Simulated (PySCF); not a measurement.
**Excited-state calculation, with input and output: C$_{7}$H$_{10}$**

System: C$_{7}$H$_{10}$, SMILES C=C=C(C)C(=C)C.
Method: TDDFT wB97X/def2-SVPD, vertical, gas phase, core orbitals frozen in the response (PySCF 2.14.0).

The geometry comes from this level: GFN2-xTB. It belongs to a series of runs on one base structure; here: wB97X/def2-SVPD; 6 states.

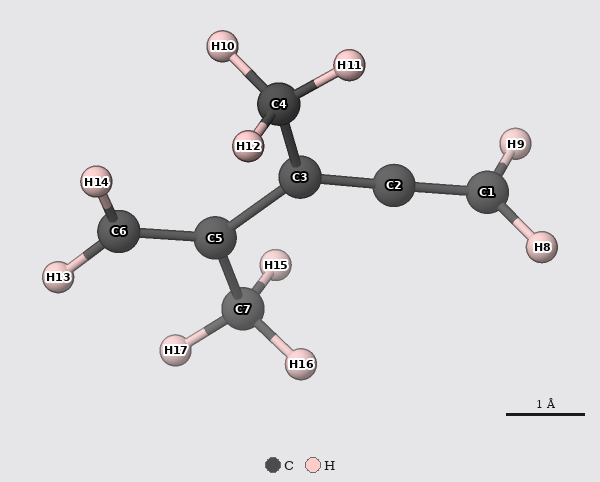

Fig. 1: The input geometry (ball-and-stick view, seen at a tilt; atoms are numbered from 1 in the order of the input).

### Input
```
{"job": {"kind": "uv", "xc": "wB97X", "basis": "def2-SVPD", "nstates": 6, "ntriplets": 2, "tda": false}, "charge": 0, "multiplicity": 1}
C      2.492421    -1.016984     0.249794
C      1.426817    -0.298062     0.107826
C      0.364248     0.453029    -0.036855
C      0.523079     1.942089    -0.205237
C     -0.981276    -0.131176    -0.036449
C     -2.083646     0.600197    -0.180023
C     -1.051020    -1.620326     0.138366
H      2.914792    -1.227916     1.221055
H      3.010454    -1.445962    -0.595092
H      0.098495     2.260240    -1.156283
H      1.575760     2.213807    -0.183464
H      0.008807     2.467604     0.598117
H     -3.057774     0.140816    -0.174859
H     -2.068966     1.667784    -0.306753
H     -0.502217    -2.119707    -0.658783
H     -0.594807    -1.910187     1.083822
H     -2.082165    -1.963216     0.124906
```

The first line tells a small driver script what to run in PySCF; the rest is the geometry in Å.

Machine: 1 CPU thread, shared host.

Launch command:
```bash
OMP_NUM_THREADS=1 python <driver script> task.json out
```

### Log
```
coarse grid: 13808 points
cycle   1  E = -272.3534122698  dE =  1.147e+00  |g| = 2.583e-01  |ddm| = 1.016e+01
cycle   2  E = -272.3749232148  dE = -2.151e-02  |g| = 1.195e-01  |ddm| = 1.249e+00
cycle   3  E = -272.3782218386  dE = -3.299e-03  |g| = 4.990e-02  |ddm| = 4.638e-01
cycle   4  E = -272.3788887881  dE = -6.669e-04  |g| = 1.748e-02  |ddm| = 1.852e-01
cycle   5  E = -272.3789766364  dE = -8.785e-05  |g| = 2.712e-03  |ddm| = 5.648e-02
cycle   6  E = -272.3789816020  dE = -4.966e-06  |g| = 1.260e-03  |ddm| = 2.142e-02
final grid: 132176 points
cycle   7  E = -272.4270983562  dE = -7.266e-05  |g| = 2.860e-03  |ddm| = 3.212e-01
cycle   8  E = -272.4271001554  dE = -1.799e-06  |g| = 1.291e-03  |ddm| = 2.901e-02
cycle   9  E = -272.4271005742  dE = -4.188e-07  |g| = 5.883e-04  |ddm| = 4.766e-03
cycle  10  E = -272.4271006569  dE = -8.276e-08  |g| = 1.667e-04  |ddm| = 2.408e-03
cycle  11  E = -272.4271006648  dE = -7.852e-09  |g| = 3.107e-05  |ddm| = 6.902e-04
cycle  12  E = -272.4271006653  dE = -4.947e-10  |g| = 1.552e-05  |ddm| = 2.377e-04
```

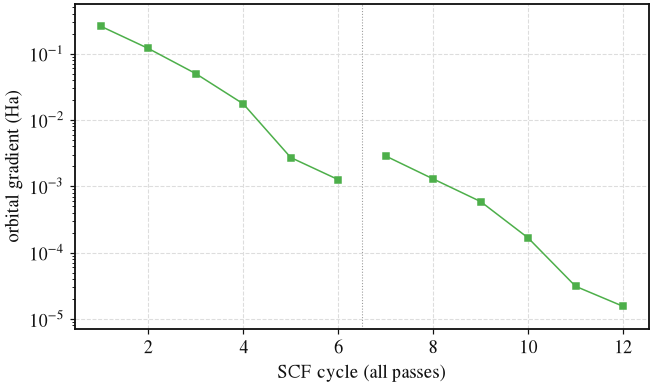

Fig. 2: Convergence of the self-consistent field: orbital gradient against the SCF cycle. The dotted line marks the change from a coarse to the final integration grid. The first 6 cycles use a coarse grid, the final grid takes over at cycle 7, and the field converges after 12 cycles in all.

```
converged SCF energy = -272.4271006653

Static polarisability (au): isotropic 90.222, principal 59.273 77.827 133.566

Singlet excitations
state   eV       nm        f      main configurations
  1   5.7174    216.9   0.00049   H->L+2 0.49, H->L+1 0.26
  2   6.0142    206.2   0.76274   H->L 0.97
  3   6.0939    203.5   0.00018   H-1->L 0.83
  4   6.8625    180.7   0.00332   H->L+1 0.58, H->L+2 0.28
  5   7.4774    165.8   0.03316   H-2->L 0.91
  6   7.7645    159.7   0.02844   H->L+3 0.64, H-2->L+1 0.15

Triplet excitations (Tamm-Dancoff, eV): 3.5792 4.9488
```

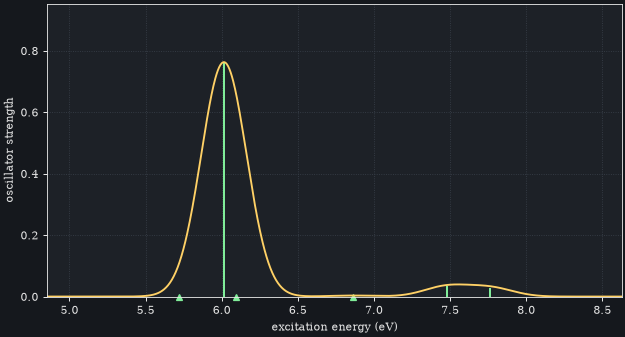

Fig. 3: Computed excitations as sticks (degenerate states added up, dark ones marked on the axis), with a Gaussian envelope of 0.35 eV full width at half maximum, scaled to the tallest. Of the 6 states the lowest lies at 5.72 eV (f = 0.000); the strongest line is at 6.01 eV, or 206 nm (f = 0.763).

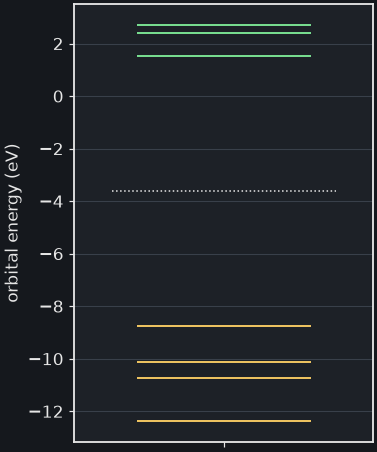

Fig. 4: Orbital energies near the frontier; the dotted line parts filled from empty levels, and levels within 0.02 eV of each other stand side by side. Highest filled −8.77 eV, lowest empty 1.51 eV, 10.28 eV apart.

### Summary

- outcome: converged
- total energy: −272.427101 hartree
- HOMO: −8.77 eV
- LUMO: 1.51 eV
- dipole moment: 0.28 D
- mean polarisability: 90.22 a.u.
- lowest singlet excitation: 5.72 eV
- wall time: 38 s
- peak memory: 1 GiB

### Notes

Settings chosen away from the usual ones: wB97X/def2-SVPD; 6 states.

Hardware used: one thread of Arm Neoverse V1. The machine was shared with other jobs.
